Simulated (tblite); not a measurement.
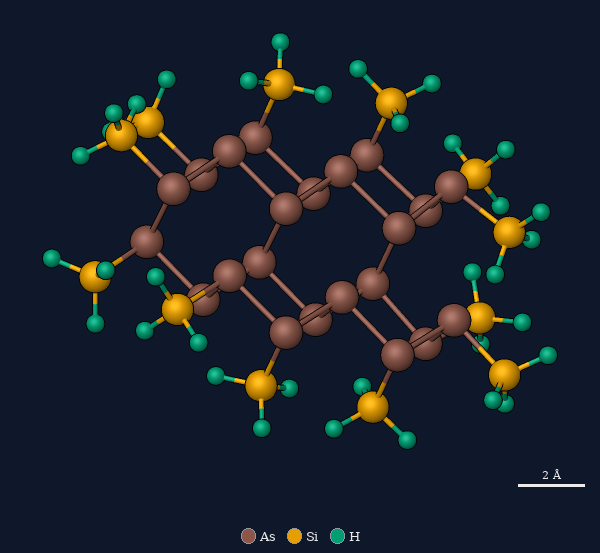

**Figure 1.** The structure as given in the input (ball-and-stick view, seen at a tilt). Bond lengths as drawn: As–As 2.45 to 2.50 Å, As–Si 2.28 to 2.31 Å and H–Si 1.46 to 1.49 Å.

Si12As22H36: geometry relaxation

System: Si12As22H36.
Method: GFN2-xTB geometry optimisation, gas phase (tblite 0.8.0).

What the program printed:
```
step      E/eV     max force
  0   -2492.01314    1.334
  1   -2492.30495    0.943
  2   -2492.88767    0.799
  3   -2493.11049    0.822
  4   -2493.48960    0.882
  5   -2493.77888    0.955
  6   -2494.04672    0.767
  7   -2494.24842    0.680
  8   -2494.41602    0.528
  9   -2494.55641    0.621
 10   -2494.72317    0.641
 11   -2494.94607    0.784
 12   -2495.19588    1.027
 13   -2495.37257    0.918
 14   -2495.47074    0.436
 15   -2495.51900    0.283
 16   -2495.56073    0.512
 17   -2495.63260    0.772
 18   -2495.69195    0.615
 19   -2495.73100    0.323
 20   -2495.75514    0.186
 21   -2495.77116    0.241
 22   -2495.78742    0.233
 23   -2495.80137    0.224
 24   -2495.81332    0.151
 25   -2495.82524    0.240
 26   -2495.84078    0.344
 27   -2495.85778    0.311
 28   -2495.87130    0.180
 29   -2495.88044    0.112
 30   -2495.88704    0.155
 31   -2495.89399    0.201
 32   -2495.90297    0.201
 33   -2495.91242    0.148
 34   -2495.92081    0.123
 35   -2495.92805    0.151
 36   -2495.93458    0.172
 37   -2495.94041    0.155
 38   -2495.94517    0.093
 39   -2495.94897    0.091
 40   -2495.95316    0.091
 41   -2495.95878    0.146
 42   -2495.96584    0.170
 43   -2495.97253    0.128
 44   -2495.97737    0.095
 45   -2495.98085    0.079
 46   -2495.98436    0.092
 47   -2495.98784    0.094
 48   -2495.99060    0.070
 49   -2495.99276    0.069
 50   -2495.99503    0.083
 51   -2495.99781    0.088
 52   -2496.00061    0.071
 53   -2496.00284    0.054
 54   -2496.00460    0.058
 55   -2496.00644    0.080
 56   -2496.00862    0.078
 57   -2496.01083    0.057
 58   -2496.01270    0.062
 59   -2496.01433    0.061
 60   -2496.01618    0.071
 61   -2496.01832    0.082
 62   -2496.02044    0.075
 63   -2496.02215    0.056
 64   -2496.02348    0.054
 65   -2496.02478    0.061
 66   -2496.02620    0.066
 67   -2496.02766    0.071
 68   -2496.02900    0.061
 69   -2496.03016    0.056
 70   -2496.03115    0.043
 71   -2496.03201    0.064
 72   -2496.03278    0.059
 73   -2496.03358    0.044
 74   -2496.03448    0.047
 75   -2496.03554    0.053
 76   -2496.03683    0.076
 77   -2496.03830    0.078
 78   -2496.03971    0.068
 79   -2496.04077    0.047
 80   -2496.04150    0.037
 81   -2496.04210    0.044
 82   -2496.04280    0.048
 83   -2496.04363    0.049
 84   -2496.04447    0.045
 85   -2496.04519    0.047
 86   -2496.04580    0.036
 87   -2496.04634    0.035
 88   -2496.04680    0.037
 89   -2496.04715    0.029
 90   -2496.04745    0.030
 91   -2496.04782    0.038
 92   -2496.04836    0.041
 93   -2496.04899    0.045
 94   -2496.04951    0.031
 95   -2496.04984    0.026
 96   -2496.05010    0.024
 97   -2496.05035    0.028
 98   -2496.05061    0.023
 99   -2496.05084    0.026
100   -2496.05111    0.024
101   -2496.05143    0.036
102   -2496.05176    0.037
103   -2496.05201    0.020
```

Trajectory as extended XYZ (Å, eV, eV/Å), 3 of the 24 frames kept, from step=0 to step=103:
```
70
Properties=species:S:1:pos:R:3:forces:R:3 step=0 energy=-2492.01314
As   -0.3814   -1.2284   -1.9475    0.0130   0.0510   1.2380
As   -2.2607   -1.1949   -0.2932   -0.3880  -0.2290  -0.2010
As   -3.9655   -1.2572   -2.0894   -0.5560  -0.0560   0.6070
As   -0.3644   -1.1519    2.5633    0.0490  -0.1820   1.1210
As   -2.1388   -1.1675    4.3186    0.1080  -0.4260  -0.1510
As   -4.0159   -1.1570    2.6735    0.5300  -0.0390   0.0880
As   -0.3723    1.1572   -2.5728    0.0640   0.1170  -1.0030
As   -2.1463    1.1612   -4.3106    0.0670   0.4200   0.0450
As   -4.0185    1.1410   -2.6696    0.4560   0.0210  -0.0900
As   -0.3898    1.2253    1.9486    0.0350   0.0090  -1.2740
As   -2.2631    1.1894    0.2886   -0.4330   0.2350   0.2550
As   -3.9737    1.2398    2.0979   -0.4160   0.0760  -0.5960
As    5.0819   -1.2101   -0.2275    0.2920   0.1240  -0.2870
As    3.2616   -1.2511   -1.9345    0.5280   0.1420   0.7530
As    1.4235   -1.2067   -0.2439    0.0250  -0.1260  -0.3150
As    3.2877   -1.1429    2.5149   -0.1440   0.0060   0.3090
As    1.4931   -1.1571    4.2235   -0.1430  -0.3940  -0.0030
As    3.2798    1.1518   -2.5158   -0.1990   0.0160  -0.3260
As    1.4806    1.1661   -4.2233   -0.1410   0.3290   0.0060
As    5.0845    1.2293    0.2256    0.2040  -0.1890   0.2030
As    3.2568    1.2659    1.9274    0.5450  -0.1470  -0.7230
As    1.4212    1.2191    0.2415   -0.0240   0.1100   0.3320
Si   -5.7890   -1.3848   -0.7152   -0.4760  -0.8550  -0.9060
H    -6.3233   -2.7723   -0.7274    0.1470   0.2110   0.1050
H    -6.8508   -0.4823   -1.2091   -0.0150  -0.3580  -0.1280
H    -5.4497   -1.0179    0.6538   -0.1630  -0.5560   0.2260
Si   -2.1362    1.0671    4.8577   -0.1040  -0.1740   0.9330
H    -2.1069    1.8793    3.6369    0.1190   0.5030   0.4520
H    -0.9603    1.3713    5.6852   -0.6030  -0.1550   0.3230
H    -3.3563    1.3831    5.6231   -0.0400   0.0600  -0.0190
Si   -5.6447   -1.0982    4.2909    0.0030   0.0460   0.0190
H    -5.0932   -1.5646    5.5705    0.0900  -0.0430   0.0850
H    -6.7627   -1.9730    3.8919   -0.1170   0.0780   0.0250
H    -6.1358    0.2781    4.4486   -0.2270   0.0360   0.0760
Si   -2.1409   -1.0711   -4.8575   -0.0810   0.1560  -0.8890
H    -2.1057   -1.8840   -3.6341    0.1330  -0.4790  -0.4850
H    -0.9677   -1.3752   -5.6894   -0.6010   0.1530  -0.3120
H    -3.3622   -1.3931   -5.6153   -0.0610  -0.0570   0.0100
Si   -5.6589    1.0756   -4.2817    0.0740  -0.0430   0.0390
H    -5.1018    1.5137   -5.5688    0.0820   0.0250  -0.0910
H    -6.7579    1.9785   -3.8969   -0.1260  -0.0790  -0.0180
H    -6.1673   -0.2986   -4.4014   -0.2280  -0.0210  -0.0880
Si   -5.7908    1.3708    0.7285   -0.5180   0.7020   0.7650
H    -5.4449    0.9979   -0.6433   -0.1860   0.5870  -0.1410
H    -6.3306    2.7483    0.7391    0.1150  -0.1070  -0.1110
H    -6.8526    0.4633    1.2186    0.0010   0.3700   0.1210
Si    6.7705   -1.2555   -1.8005   -0.1190   0.0410   0.5980
H     6.4329   -2.2254   -2.8487    0.0470  -0.0530  -0.0760
H     8.0311   -1.6471   -1.1534   -0.0210   0.0320  -0.0560
H     6.9194    0.0805   -2.3952    0.3300  -0.0280   0.0910
Si    4.9978   -1.1078    4.0502    0.0700   0.0460  -0.0970
H     6.2885   -0.9284    3.3492   -0.2170  -0.4720   0.2310
H     5.0133   -2.3648    4.7987    0.0410  -0.0850   0.0820
H     4.7897    0.0185    4.9738    0.0870   0.0260   0.1090
Si    1.5078    1.0511    4.8201    0.4220   0.1410   0.6310
H     0.3297    1.7452    4.2771    0.5860   0.4200   0.0870
H     2.7380    1.6955    4.3232   -0.0390   0.1730   0.4940
H     1.4836    1.1680    6.2905    0.0120  -0.0640   0.0110
Si    4.9881    1.1169   -4.0516   -0.0900  -0.0640  -0.1960
H     6.0311    2.0741   -3.6547    0.0230   0.0320  -0.0310
H     4.4599    1.4932   -5.3759    0.1330   0.0070  -0.0060
H     5.5638   -0.2360   -4.1225   -0.1450   0.0700  -0.3130
Si    1.5034   -1.0461   -4.8206    0.4410  -0.0560  -0.6790
H     0.3279   -1.7372   -4.2756    0.5410  -0.4400  -0.0860
H     2.7347   -1.6886   -4.3281   -0.0110  -0.1690  -0.4990
H     1.4678   -1.1536   -6.2926    0.0180   0.0530   0.0070
Si    6.7698    1.2816    1.7858   -0.2170  -0.0310  -0.2870
H     6.1950    1.1260    3.1380    0.2500   0.4560  -0.0830
H     7.4757    2.5566    1.6942    0.0750   0.0870   0.0340
H     7.7049    0.1740    1.5356    0.0940   0.0120   0.0530
70
Properties=species:S:1:pos:R:3:forces:R:3 step=41 energy=-2495.95878
As   -0.3903   -1.3308   -1.9724   -0.0320   0.0210  -0.0180
As   -2.2985   -1.2323   -0.3190    0.0520  -0.0030   0.0200
As   -3.9440   -1.4000   -2.1527    0.0380  -0.0050  -0.0410
As   -0.3815   -1.0068    2.9552    0.0060  -0.0700  -0.0150
As   -2.2748   -1.0936    4.5595   -0.0150   0.0260  -0.0360
As   -4.0773   -1.0203    2.8245   -0.0030   0.0350   0.0230
As   -0.3808    0.9929   -2.9353   -0.0040   0.0720   0.0110
As   -2.2811    1.0843   -4.5366   -0.0070  -0.0260   0.0380
As   -4.0815    0.9829   -2.8035   -0.0040  -0.0180  -0.0190
As   -0.4117    1.3150    1.9763    0.0110  -0.0240   0.0090
As   -2.3076    1.2064    0.3203    0.0310   0.0070  -0.0310
As   -3.9488    1.3653    2.1608    0.0290  -0.0090   0.0330
As    5.1405   -1.1652   -0.2538    0.0340  -0.0100  -0.0510
As    3.3901   -1.2135   -2.0231    0.0210   0.0270  -0.0230
As    1.5261   -1.2134   -0.3577   -0.0590   0.0110   0.0410
As    3.2250   -1.1286    2.8375    0.0580  -0.0090   0.0330
As    1.4853   -0.9843    4.6102    0.0190   0.0750   0.0120
As    3.2609    1.1501   -2.8658    0.0400  -0.0110  -0.0380
As    1.4725    0.9799   -4.5946    0.0330  -0.0730  -0.0170
As    5.1189    1.2264    0.2901    0.0330   0.0410   0.0380
As    3.3596    1.2475    2.0376   -0.0100  -0.0370   0.0460
As    1.5091    1.2151    0.3583   -0.0690   0.0000  -0.0130
Si   -5.8977   -1.6824   -0.9759   -0.1230  -0.0790   0.0010
H    -6.2966   -3.0962   -1.1571    0.0250   0.1200   0.0220
H    -6.9506   -0.8245   -1.5480    0.0290  -0.0250   0.0330
H    -5.8354   -1.4669    0.4964    0.0050  -0.0010  -0.0560
Si   -2.3519    1.0562    5.4718   -0.0420  -0.0010   0.1230
H    -1.8902    2.1568    4.5923    0.0230  -0.0220  -0.0050
H    -1.5120    1.0274    6.6837   -0.0290   0.0050  -0.0310
H    -3.7374    1.3644    5.8948    0.0660  -0.0240  -0.0310
Si   -5.8183   -0.9339    4.3521   -0.0050   0.0060  -0.0200
H    -5.3642   -1.4758    5.6472   -0.0100   0.0050  -0.0110
H    -6.9185   -1.7843    3.8589   -0.0060   0.0120   0.0070
H    -6.4140    0.3923    4.5965    0.0370   0.0240  -0.0280
Si   -2.3532   -1.0546   -5.4648   -0.0370   0.0120  -0.1140
H    -1.8854   -2.1585   -4.5933    0.0260   0.0130   0.0120
H    -1.5194   -1.0165   -6.6791   -0.0200  -0.0050   0.0220
H    -3.7393   -1.3646   -5.8816    0.0560   0.0200   0.0280
Si   -5.8233    0.9108   -4.3248    0.0120  -0.0060   0.0350
H    -5.3643    1.4266   -5.6267    0.0020   0.0050  -0.0050
H    -6.9052    1.7855   -3.8384   -0.0160  -0.0060   0.0000
H    -6.4403   -0.4071   -4.5509    0.0290  -0.0440   0.0280
Si   -5.9029    1.6541    0.9841   -0.0940   0.0650   0.0050
H    -5.8301    1.4364   -0.4859    0.0000  -0.0010   0.0400
H    -6.2896    3.0698    1.1631    0.0120  -0.0980  -0.0210
H    -6.9637    0.8050    1.5517    0.0210   0.0170  -0.0250
Si    6.9650   -1.1857   -1.6554   -0.0150   0.0170   0.0440
H     6.7257   -2.1158   -2.7727    0.0020  -0.0130   0.0250
H     8.1004   -1.6952   -0.8714    0.0170   0.0150  -0.0190
H     7.3558    0.1100   -2.2387   -0.0230   0.0100   0.0530
Si    5.0450   -1.2090    4.2746   -0.0060   0.0070   0.0080
H     6.2832   -1.3635    3.4838   -0.0250  -0.0060  -0.0120
H     4.9052   -2.4090    5.1205    0.0030   0.0410  -0.0130
H     5.2368   -0.0481    5.1648   -0.0210  -0.0130  -0.0320
Si    1.7167    1.2331    5.3484    0.0280  -0.0800   0.0170
H     0.9097    2.2303    4.6099    0.0020   0.0030  -0.0180
H     3.1386    1.6221    5.2558    0.0040   0.0410   0.0080
H     1.3727    1.2690    6.7796   -0.0380   0.0010  -0.0040
Si    5.0323    1.1063   -4.3756   -0.0200  -0.0130  -0.0070
H     6.1458    1.9190   -3.8463   -0.0220   0.0020   0.0050
H     4.6000    1.7102   -5.6515    0.0240  -0.0190   0.0210
H     5.5917   -0.2283   -4.6673   -0.0450   0.0140   0.0060
Si    1.7227   -1.2317   -5.3439    0.0270   0.0720  -0.0290
H     0.9200   -2.2420   -4.6179    0.0060   0.0040   0.0260
H     3.1482   -1.6103   -5.2592   -0.0060  -0.0320  -0.0040
H     1.3715   -1.2614   -6.7742   -0.0330   0.0010   0.0060
Si    6.9309    1.3570    1.7086   -0.0050  -0.0160  -0.0090
H     6.5804    1.4970    3.1346   -0.0280  -0.0100  -0.0370
H     7.6777    2.5720    1.3435    0.0130  -0.0310  -0.0220
H     7.8318    0.2006    1.5850    0.0000  -0.0060  -0.0260
70
Properties=species:S:1:pos:R:3:forces:R:3 step=103 energy=-2496.05201
As   -0.3949   -1.2601   -1.9898    0.0030  -0.0030   0.0030
As   -2.2723   -1.2223   -0.3153   -0.0030  -0.0070   0.0040
As   -3.9003   -1.4271   -2.1617    0.0130   0.0020  -0.0030
As   -0.3894   -1.0873    2.9542    0.0080   0.0020   0.0070
As   -2.3117   -1.1832    4.5380   -0.0030   0.0010   0.0080
As   -4.1151   -0.9838    2.8174    0.0060   0.0010  -0.0130
As   -0.3762    1.0809   -2.9265    0.0050  -0.0020  -0.0050
As   -2.3060    1.1859   -4.5038   -0.0010  -0.0010  -0.0030
As   -4.1066    0.9503   -2.7877    0.0000   0.0050   0.0090
As   -0.4159    1.2553    2.0091   -0.0050   0.0010  -0.0120
As   -2.2854    1.2086    0.3238   -0.0010   0.0040   0.0110
As   -3.9192    1.3945    2.1705    0.0120  -0.0040  -0.0020
As    5.1296   -1.1567   -0.2669   -0.0060  -0.0020  -0.0050
As    3.3904   -1.1981   -2.0460   -0.0010   0.0030  -0.0010
As    1.5227   -1.1973   -0.3721    0.0000  -0.0050  -0.0040
As    3.2365   -1.1629    2.8642    0.0040  -0.0010  -0.0040
As    1.4768   -1.0333    4.6253   -0.0060   0.0030  -0.0040
As    3.2807    1.1592   -2.8945    0.0050   0.0010  -0.0010
As    1.4712    1.0139   -4.6065    0.0020   0.0020   0.0010
As    5.0967    1.2233    0.3176    0.0030   0.0040   0.0010
As    3.3591    1.2130    2.0879   -0.0070  -0.0030   0.0100
As    1.5089    1.2099    0.3977   -0.0040   0.0060   0.0010
Si   -5.8781   -1.6993   -1.0118   -0.0130   0.0060  -0.0130
H    -6.3388   -3.0775   -1.2474    0.0030   0.0100   0.0020
H    -6.9056   -0.7735   -1.5143    0.0110  -0.0050   0.0020
H    -5.7788   -1.5447    0.4618   -0.0070   0.0000   0.0110
Si   -2.3526    0.9237    5.5456    0.0010   0.0060   0.0020
H    -1.6927    1.9886    4.7534   -0.0020   0.0010  -0.0020
H    -1.6887    0.7958    6.8521    0.0100   0.0020   0.0070
H    -3.7458    1.3355    5.8052    0.0020   0.0010  -0.0080
Si   -5.8649   -0.7247    4.3090    0.0040  -0.0070  -0.0020
H    -5.5221   -1.3272    5.6088   -0.0070   0.0000   0.0010
H    -7.0646   -1.4049    3.7865    0.0080   0.0080   0.0100
H    -6.2575    0.6795    4.5379    0.0020  -0.0110   0.0010
Si   -2.3310   -0.9071   -5.5299    0.0010  -0.0150  -0.0090
H    -1.6695   -1.9759   -4.7427   -0.0070   0.0030  -0.0010
H    -1.6613   -0.7659   -6.8318    0.0070  -0.0010  -0.0030
H    -3.7210   -1.3249   -5.7984    0.0080  -0.0010   0.0080
Si   -5.8491    0.7056   -4.2827    0.0090   0.0080   0.0060
H    -5.4963    1.3103   -5.5780   -0.0040   0.0050  -0.0030
H    -7.0467    1.3869   -3.7601    0.0020  -0.0050  -0.0070
H    -6.2459   -0.6953   -4.5187    0.0010   0.0040  -0.0010
Si   -5.8950    1.6541    1.0137   -0.0050  -0.0040   0.0080
H    -5.7836    1.4951   -0.4586   -0.0090   0.0000  -0.0090
H    -6.3644    3.0301    1.2431    0.0010  -0.0050  -0.0010
H    -6.9203    0.7258    1.5141    0.0040   0.0000   0.0010
Si    7.0059   -1.0686   -1.5850    0.0000   0.0000  -0.0080
H     6.8788   -1.9749   -2.7370   -0.0050   0.0060   0.0000
H     8.1479   -1.5280   -0.7817   -0.0040   0.0000   0.0050
H     7.3283    0.2813   -2.0814   -0.0050  -0.0080  -0.0040
Si    5.0669   -1.1341    4.2833   -0.0100   0.0000   0.0110
H     6.2718   -1.4344    3.4858    0.0010  -0.0030   0.0090
H     4.9199   -2.1859    5.3024    0.0020   0.0050  -0.0040
H     5.3060    0.1423    4.9819    0.0010  -0.0030  -0.0060
Si    1.6712    1.1791    5.3738   -0.0010   0.0030  -0.0060
H     1.0542    2.2040    4.4964    0.0030  -0.0080   0.0000
H     3.0992    1.5149    5.5285    0.0080   0.0050   0.0020
H     1.0707    1.2595    6.7151   -0.0070  -0.0060   0.0050
Si    5.0346    1.0240   -4.4151   -0.0150   0.0010   0.0040
H     6.1864    1.7941   -3.9079   -0.0120  -0.0030  -0.0070
H     4.6363    1.6129   -5.7061    0.0040  -0.0020  -0.0040
H     5.5086   -0.3497   -4.6710    0.0050   0.0070   0.0010
Si    1.6788   -1.1974   -5.3517   -0.0010   0.0040   0.0140
H     1.0804   -2.2239   -4.4639    0.0040   0.0020   0.0020
H     3.1102   -1.5123   -5.5161    0.0080  -0.0070  -0.0060
H     1.0660   -1.2916   -6.6865   -0.0060   0.0050  -0.0070
Si    6.9849    1.2547    1.6283   -0.0030  -0.0010  -0.0010
H     6.7047    1.5991    3.0314   -0.0040   0.0080   0.0040
H     7.8815    2.2879    1.0890   -0.0010  -0.0050  -0.0080
H     7.7161   -0.0222    1.6129   -0.0070  -0.0040   0.0100
```

This output came from the following input.

Input file:
```
{"job": {"kind": "relax", "xc": "GFN2-xTB", "basis": "xTB"}, "charge": 0, "multiplicity": 1}
As    -0.381400    -1.228400    -1.947500
As    -2.260700    -1.194900    -0.293200
As    -3.965500    -1.257200    -2.089400
As    -0.364400    -1.151900     2.563300
As    -2.138800    -1.167500     4.318600
As    -4.015900    -1.157000     2.673500
As    -0.372300     1.157200    -2.572800
As    -2.146300     1.161200    -4.310600
As    -4.018500     1.141000    -2.669600
As    -0.389800     1.225300     1.948600
As    -2.263100     1.189400     0.288600
As    -3.973700     1.239800     2.097900
As     5.081900    -1.210100    -0.227500
As     3.261600    -1.251100    -1.934500
As     1.423500    -1.206700    -0.243900
As     3.287700    -1.142900     2.514900
As     1.493100    -1.157100     4.223500
As     3.279800     1.151800    -2.515800
As     1.480600     1.166100    -4.223300
As     5.084500     1.229300     0.225600
As     3.256800     1.265900     1.927400
As     1.421200     1.219100     0.241500
Si    -5.789000    -1.384800    -0.715200
H     -6.323300    -2.772300    -0.727400
H     -6.850800    -0.482300    -1.209100
H     -5.449700    -1.017900     0.653800
Si    -2.136200     1.067100     4.857700
H     -2.106900     1.879300     3.636900
H     -0.960300     1.371300     5.685200
H     -3.356300     1.383100     5.623100
Si    -5.644700    -1.098200     4.290900
H     -5.093200    -1.564600     5.570500
H     -6.762700    -1.973000     3.891900
H     -6.135800     0.278100     4.448600
Si    -2.140900    -1.071100    -4.857500
H     -2.105700    -1.884000    -3.634100
H     -0.967700    -1.375200    -5.689400
H     -3.362200    -1.393100    -5.615300
Si    -5.658900     1.075600    -4.281700
H     -5.101800     1.513700    -5.568800
H     -6.757900     1.978500    -3.896900
H     -6.167300    -0.298600    -4.401400
Si    -5.790800     1.370800     0.728500
H     -5.444900     0.997900    -0.643300
H     -6.330600     2.748300     0.739100
H     -6.852600     0.463300     1.218600
Si     6.770500    -1.255500    -1.800500
H      6.432900    -2.225400    -2.848700
H      8.031100    -1.647100    -1.153400
H      6.919400     0.080500    -2.395200
Si     4.997800    -1.107800     4.050200
H      6.288500    -0.928400     3.349200
H      5.013300    -2.364800     4.798700
H      4.789700     0.018500     4.973800
Si     1.507800     1.051100     4.820100
H      0.329700     1.745200     4.277100
H      2.738000     1.695500     4.323200
H      1.483600     1.168000     6.290500
Si     4.988100     1.116900    -4.051600
H      6.031100     2.074100    -3.654700
H      4.459900     1.493200    -5.375900
H      5.563800    -0.236000    -4.122500
Si     1.503400    -1.046100    -4.820600
H      0.327900    -1.737200    -4.275600
H      2.734700    -1.688600    -4.328100
H      1.467800    -1.153600    -6.292600
Si     6.769800     1.281600     1.785800
H      6.195000     1.126000     3.138000
H      7.475700     2.556600     1.694200
H      7.704900     0.174000     1.535600
```

The first line tells a small driver script what to run in tblite; the rest is the geometry in Å.

Launched with:
```bash
OMP_NUM_THREADS=8 python <driver script> task.json out
```

Key numbers:

```json
{"quantity": "outcome", "value": "converged"}
{"quantity": "total energy", "value": "−2496.0520 eV"}
{"quantity": "HOMO", "value": "−8.75 eV"}
{"quantity": "LUMO", "value": "−6.15 eV"}
{"quantity": "point group", "value": "C1"}
{"quantity": "dipole moment", "value": "0.33 D"}
{"quantity": "hardware", "value": "8 CPU threads, shared host"}
{"quantity": "wall time", "value": "4.9 min (CPU time 5.6 min)"}
{"quantity": "peak memory", "value": "0.15 GiB"}
```

Hardware used: 8 threads of Intel Xeon 6975P-C. The machine was shared with other jobs.
